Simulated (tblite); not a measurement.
# Geometry relaxation of C5H12GeS

System: C5H12GeS.
Method: GFN2-xTB geometry optimisation, gas phase (tblite 0.8.0).

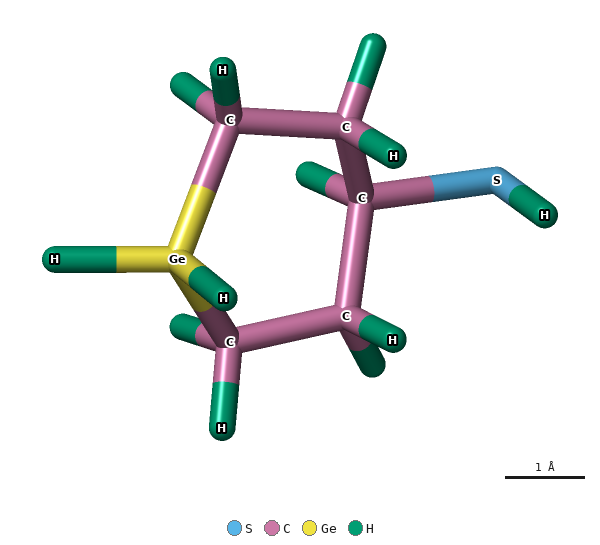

Fig. 1: The structure as given in the input (stick view, seen at a tilt). Sticks mark near contacts. Bond lengths as drawn: C–C 1.53 to 1.55 Å, C–Ge 1.93 to 1.94 Å, C–H 1.10 to 1.12 Å, C–S 1.84 Å, Ge–H 1.55 Å and H–S 1.42 Å.

## Input
```
{"job": {"xc": "GFN2-xTB", "basis": "xTB", "kind": "relax"}, "charge": 0, "multiplicity": 1}
S      2.593200    -1.593600    -0.014200
C      0.970800    -0.791100    -0.361300
C     -0.038000    -1.242100     0.722100
C     -1.486800    -0.853200     0.349000
Ge    -1.625900     1.058000     0.120200
C     -0.063100     1.469100    -0.959600
C      1.164300     0.740700    -0.399500
H      2.744300    -0.970600     1.248700
H      0.647700    -1.158100    -1.348900
H      0.212000    -0.798500     1.709600
H     -0.007900    -2.346000     0.824900
H     -2.179100    -1.178300     1.170800
H     -1.791000    -1.366500    -0.573900
H     -2.925900     1.439600    -0.633100
H     -1.520600     1.777400     1.488500
H      0.114400     2.567200    -0.928800
H     -0.241100     1.154700    -2.001700
H      1.392300     1.118700     0.621400
H      2.030700     0.981900    -1.041800
```

The first line tells a small driver script what to run in tblite; the rest is the geometry in Å.

Run as:
```bash
OMP_NUM_THREADS=1 python <driver script> task.json out
```

## Output
```
step      E/eV     max force
  0    -598.06586    1.418
  1    -598.18555    0.866
  2    -598.24527    0.394
  3    -598.25782    0.332
  4    -598.27790    0.230
  5    -598.28171    0.207
  6    -598.29114    0.152
  7    -598.29432    0.126
  8    -598.29632    0.072
  9    -598.29711    0.065
 10    -598.29807    0.061
 11    -598.29890    0.069
 12    -598.29940    0.051
 13    -598.29961    0.028
 14    -598.29961    0.028
 15    -598.29969    0.025
 16    -598.30012    0.032
 17    -598.30019    0.028
 18    -598.30053    0.029
 19    -598.30071    0.031
 20    -598.30096    0.032
 21    -598.30117    0.029
 22    -598.30141    0.035
 23    -598.30161    0.038
 24    -598.30178    0.028
 25    -598.30192    0.026
 26    -598.30207    0.028
 27    -598.30220    0.026
 28    -598.30232    0.025
 29    -598.30238    0.017
 30    -598.30242    0.014
 31    -598.30245    0.011
 32    -598.30247    0.012
 33    -598.30249    0.011
 34    -598.30251    0.009
 35    -598.30252    0.009
 36    -598.30253    0.009
 37    -598.30255    0.010
 38    -598.30256    0.007
 39    -598.30257    0.008
 40    -598.30258    0.007
 41    -598.30259    0.007
 42    -598.30260    0.009
 43    -598.30261    0.009
 44    -598.30262    0.008
 45    -598.30263    0.008
 46    -598.30264    0.008
 47    -598.30266    0.008
 48    -598.30267    0.008
 49    -598.30268    0.008
 50    -598.30269    0.010
 51    -598.30271    0.014
 52    -598.30274    0.015
 53    -598.30276    0.012
 54    -598.30277    0.008
 55    -598.30278    0.008
 56    -598.30279    0.009
 57    -598.30280    0.009
 58    -598.30281    0.006
 59    -598.30282    0.007
 60    -598.30282    0.006
 61    -598.30283    0.007
 62    -598.30284    0.007
 63    -598.30284    0.005
 64    -598.30285    0.004
```

## Trajectory as extended XYZ (Å, eV, eV/Å), 6 of the 12 frames kept, from step=0 to step=64
```
19
Properties=species:S:1:pos:R:3:forces:R:3 step=0 energy=-598.06586
S     2.5932   -1.5936   -0.0142   -0.0680   0.7150   1.1250
C     0.9708   -0.7911   -0.3613   -0.2750   0.3440   0.6020
C    -0.0380   -1.2421    0.7221   -0.3530  -0.1500  -0.2180
C    -1.4868   -0.8532    0.3490   -0.2240  -0.8480   0.7930
Ge   -1.6259    1.0580    0.1202   -0.7130   0.7850   0.1590
C    -0.0631    1.4691   -0.9596    0.3770   0.5530  -0.1450
C     1.1643    0.7407   -0.3995    0.1380  -0.0410  -0.0840
H     2.7443   -0.9706    1.2487   -0.0880  -0.6570  -1.2540
H     0.6477   -1.1581   -1.3489    0.2040   0.0590   0.3090
H     0.2120   -0.7985    1.7096    0.0220  -0.1780  -0.5750
H    -0.0079   -2.3460    0.8249    0.2010   0.4840  -0.0160
H    -2.1791   -1.1783    1.1708    0.5650  -0.0240  -0.7020
H    -1.7910   -1.3665   -0.5739    0.0770   0.0400   0.2960
H    -2.9259    1.4396   -0.6331    0.4040  -0.0270   0.4280
H    -1.5206    1.7774    1.4885   -0.1780  -0.2040  -0.5100
H     0.1144    2.5672   -0.9288    0.0830  -0.6500  -0.3180
H    -0.2411    1.1547   -2.0017    0.1530   0.2610   0.3260
H     1.3923    1.1187    0.6214   -0.1430  -0.2830  -0.4810
H     2.0307    0.9819   -1.0418   -0.1810  -0.1780   0.2650
19
Properties=species:S:1:pos:R:3:forces:R:3 step=11 energy=-598.29890
S     2.5730   -1.5713    0.0071   -0.0390  -0.0070  -0.0560
C     0.9489   -0.7684   -0.3310    0.0580  -0.0060   0.0080
C    -0.0542   -1.2369    0.7163   -0.0250  -0.0050  -0.0060
C    -1.4975   -0.8780    0.3702   -0.0470   0.0060   0.0040
Ge   -1.6483    1.0760    0.1185    0.0150  -0.0030  -0.0110
C    -0.0476    1.4907   -0.9639   -0.0320   0.0130  -0.0070
C     1.1558    0.7407   -0.3969    0.0060   0.0210  -0.0070
H     2.7506   -1.0039    1.1974    0.0140   0.0000   0.0170
H     0.6728   -1.1534   -1.3174   -0.0090   0.0100   0.0180
H     0.2102   -0.7925    1.6814    0.0060   0.0050  -0.0030
H     0.0345   -2.3227    0.8160    0.0070  -0.0040   0.0290
H    -2.1590   -1.2483    1.1566    0.0400   0.0260  -0.0460
H    -1.7904   -1.3811   -0.5540    0.0240   0.0010   0.0090
H    -2.9292    1.4797   -0.5600   -0.0010   0.0100   0.0240
H    -1.5872    1.7885    1.4442   -0.0220   0.0040  -0.0100
H     0.1726    2.5603   -0.9866   -0.0140  -0.0680  -0.0020
H    -0.2221    1.1781   -1.9960    0.0160   0.0000   0.0220
H     1.3743    1.1111    0.6105   -0.0070  -0.0120  -0.0050
H     2.0330    0.9410   -1.0198    0.0100   0.0090   0.0210
19
Properties=species:S:1:pos:R:3:forces:R:3 step=23 energy=-598.30161
S     2.5724   -1.5841   -0.0163   -0.0280   0.0060  -0.0250
C     0.9529   -0.7682   -0.3288   -0.0280   0.0090   0.0030
C    -0.0516   -1.2298    0.7223   -0.0050   0.0080   0.0040
C    -1.4936   -0.8743    0.3640   -0.0030  -0.0060  -0.0020
Ge   -1.6526    1.0777    0.1138   -0.0010  -0.0160   0.0180
C    -0.0500    1.4831   -0.9639    0.0100  -0.0030  -0.0030
C     1.1553    0.7425   -0.3880    0.0080  -0.0050   0.0130
H     2.7690   -1.0285    1.1769    0.0140  -0.0010   0.0150
H     0.6627   -1.1454   -1.3138    0.0010   0.0010   0.0020
H     0.2097   -0.7726    1.6822    0.0040   0.0010   0.0060
H     0.0365   -2.3145    0.8384    0.0090   0.0120   0.0040
H    -2.1616   -1.2431    1.1427    0.0110  -0.0210  -0.0040
H    -1.7708   -1.3804   -0.5625   -0.0110  -0.0020  -0.0040
H    -2.9378    1.4879   -0.5516    0.0050  -0.0040  -0.0070
H    -1.5976    1.7887    1.4403    0.0010   0.0020  -0.0030
H     0.1630    2.5517   -0.9943    0.0210   0.0000  -0.0200
H    -0.2153    1.1573   -1.9923   -0.0080   0.0130  -0.0150
H     1.3615    1.1078    0.6229   -0.0020   0.0090   0.0180
H     2.0378    0.9534   -0.9995    0.0020  -0.0040   0.0000
19
Properties=species:S:1:pos:R:3:forces:R:3 step=40 energy=-598.30258
S     2.5648   -1.5902   -0.0357    0.0020  -0.0020  -0.0020
C     0.9480   -0.7632   -0.3253   -0.0010  -0.0020   0.0000
C    -0.0520   -1.2247    0.7293    0.0010   0.0010   0.0020
C    -1.4937   -0.8775    0.3637    0.0010  -0.0010   0.0020
Ge   -1.6516    1.0752    0.1127   -0.0030  -0.0030   0.0000
C    -0.0481    1.4830   -0.9654    0.0020   0.0030  -0.0020
C     1.1550    0.7464   -0.3804    0.0000  -0.0020   0.0030
H     2.7826   -1.0478    1.1607    0.0010  -0.0010   0.0010
H     0.6484   -1.1343   -1.3098    0.0000   0.0010  -0.0010
H     0.2051   -0.7601    1.6868    0.0050   0.0030   0.0010
H     0.0435   -2.3076    0.8533   -0.0010   0.0010  -0.0040
H    -2.1631   -1.2528    1.1379    0.0000   0.0000   0.0010
H    -1.7644   -1.3825   -0.5657   -0.0020  -0.0020   0.0040
H    -2.9345    1.4832   -0.5582   -0.0030   0.0010  -0.0030
H    -1.5980    1.7887    1.4381   -0.0020  -0.0010  -0.0040
H     0.1661    2.5510   -1.0044    0.0020   0.0060   0.0020
H    -0.2120    1.1525   -1.9929    0.0010   0.0010  -0.0040
H     1.3515    1.1128    0.6325    0.0030  -0.0030   0.0050
H     2.0426    0.9571   -0.9846   -0.0040  -0.0010  -0.0010
19
Properties=species:S:1:pos:R:3:forces:R:3 step=52 energy=-598.30274
S     2.5622   -1.5934   -0.0447    0.0010   0.0040   0.0070
C     0.9459   -0.7619   -0.3258    0.0030  -0.0090   0.0040
C    -0.0509   -1.2236    0.7318   -0.0040   0.0000   0.0000
C    -1.4939   -0.8790    0.3678    0.0040   0.0010   0.0000
Ge   -1.6538    1.0725    0.1056   -0.0010  -0.0070  -0.0020
C    -0.0457    1.4863   -0.9639    0.0030   0.0020  -0.0040
C     1.1557    0.7474   -0.3781   -0.0020  -0.0060   0.0000
H     2.7859   -1.0559    1.1534   -0.0020  -0.0040  -0.0100
H     0.6410   -1.1300   -1.3098    0.0030   0.0000  -0.0010
H     0.2083   -0.7580    1.6884   -0.0010   0.0000  -0.0040
H     0.0447   -2.3066    0.8560    0.0040   0.0050  -0.0010
H    -2.1611   -1.2489    1.1468    0.0030   0.0030  -0.0070
H    -1.7661   -1.3914   -0.5572   -0.0040   0.0030   0.0070
H    -2.9356    1.4766   -0.5697   -0.0010  -0.0020  -0.0060
H    -1.6069    1.7891    1.4282   -0.0030   0.0080   0.0120
H     0.1680    2.5547   -0.9951   -0.0020   0.0050   0.0020
H    -0.2032    1.1623   -1.9944   -0.0040  -0.0010  -0.0020
H     1.3524    1.1115    0.6357    0.0020  -0.0010  -0.0020
H     2.0433    0.9574   -0.9824   -0.0010   0.0010   0.0060
19
Properties=species:S:1:pos:R:3:forces:R:3 step=64 energy=-598.30285
S     2.5612   -1.5972   -0.0524   -0.0030   0.0000  -0.0020
C     0.9454   -0.7627   -0.3273   -0.0010   0.0020   0.0000
C    -0.0496   -1.2228    0.7326    0.0020  -0.0010   0.0000
C    -1.4933   -0.8788    0.3714    0.0020   0.0010   0.0000
Ge   -1.6554    1.0714    0.1024    0.0020   0.0030   0.0000
C    -0.0439    1.4886   -0.9614    0.0000  -0.0010   0.0000
C     1.1563    0.7467   -0.3766   -0.0010   0.0000   0.0000
H     2.7888   -1.0631    1.1458    0.0000   0.0010   0.0020
H     0.6381   -1.1288   -1.3113   -0.0020   0.0020   0.0000
H     0.2114   -0.7547    1.6874    0.0000  -0.0010   0.0010
H     0.0476   -2.3051    0.8592   -0.0030  -0.0020   0.0000
H    -2.1586   -1.2444    1.1540    0.0020  -0.0020  -0.0010
H    -1.7699   -1.3947   -0.5501    0.0010   0.0000   0.0000
H    -2.9342    1.4678   -0.5834    0.0000   0.0000  -0.0010
H    -1.6199    1.7936    1.4234   -0.0030   0.0010   0.0000
H     0.1691    2.5576   -0.9869    0.0020  -0.0020   0.0020
H    -0.2001    1.1699   -1.9938    0.0000  -0.0030   0.0000
H     1.3521    1.1082    0.6383    0.0030   0.0000  -0.0010
H     2.0452    0.9577   -0.9788   -0.0020   0.0020   0.0000
```

## Summary

```tsv
quantity	value
outcome	converged
total energy	−598.3028 eV
hardware	1 CPU thread, shared host
wall time	0.53 s
peak memory	0.18 GiB
```

Hardware used: one thread of Intel Xeon at 2.8 GHz. The machine was shared with other jobs.
